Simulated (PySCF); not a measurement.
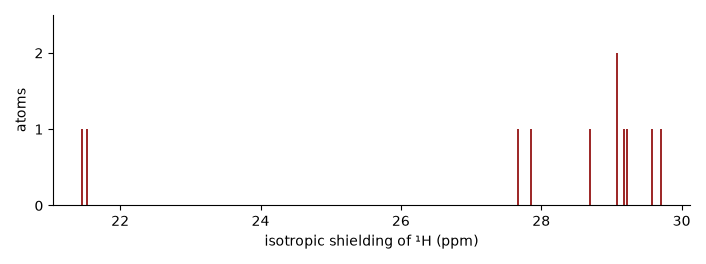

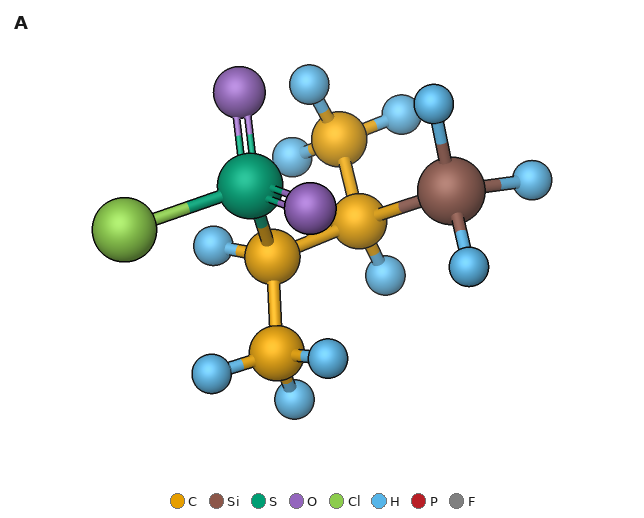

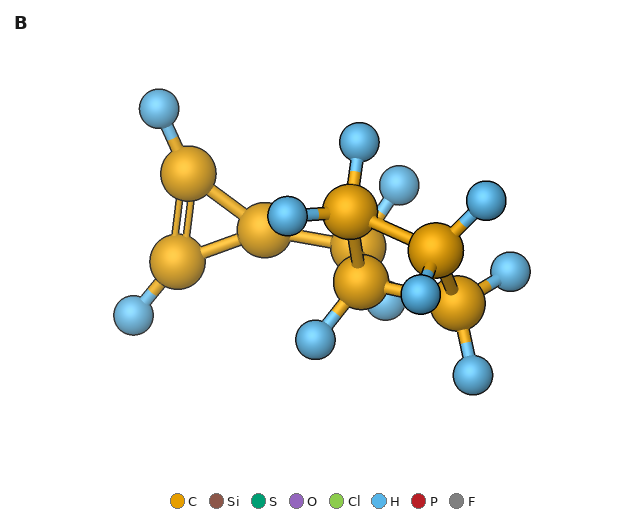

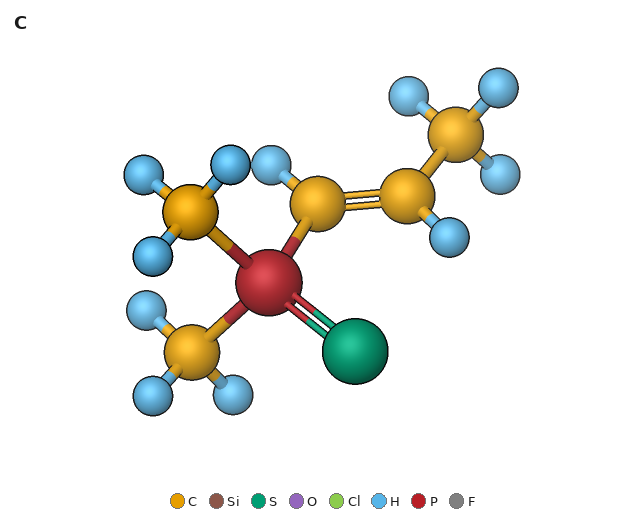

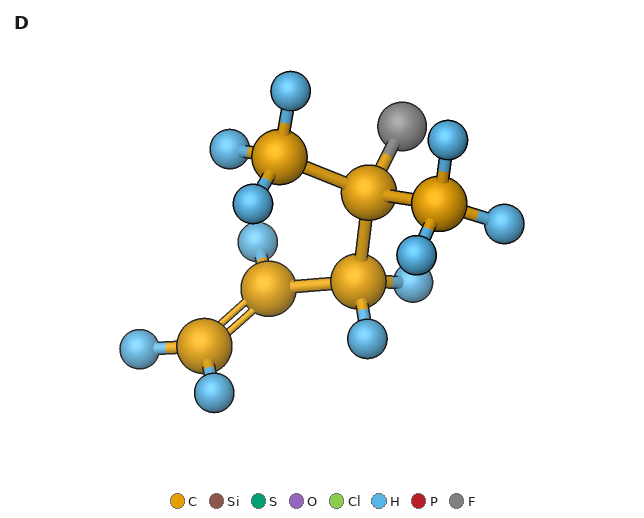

The sticks are computed shieldings of one of the molecules, for one fixed geometry (GFN2-xTB) with near-equal lines merged to their mean. Low shielding means a high chemical shift. Method: GIAO PBE0/pcSseg-1 NMR shielding, non-relativistic, gas phase (PySCF 2.14.0).

> Match the spectrum to a structure.

B, `c1c[c+]1CC1CCC1`. Its 11 H atoms give lines at 21.46, 21.53, 27.67, 27.86, 28.69, 29.07 (2 atoms), 29.17, 29.23, 29.59, 29.70 ppm.

The geometry is semi-empirical. Around P, Si such bond lengths and angles can be off by a tenth of an ångström or more and by several degrees, and values that hang on the shape move with them.

Cost: 4 timed runs behind this (PBE0/pcSseg-1 NMR shielding; inputs of 18 to 20 atoms) took 23 to 54 s of wall time each, on one thread (processor not recorded).
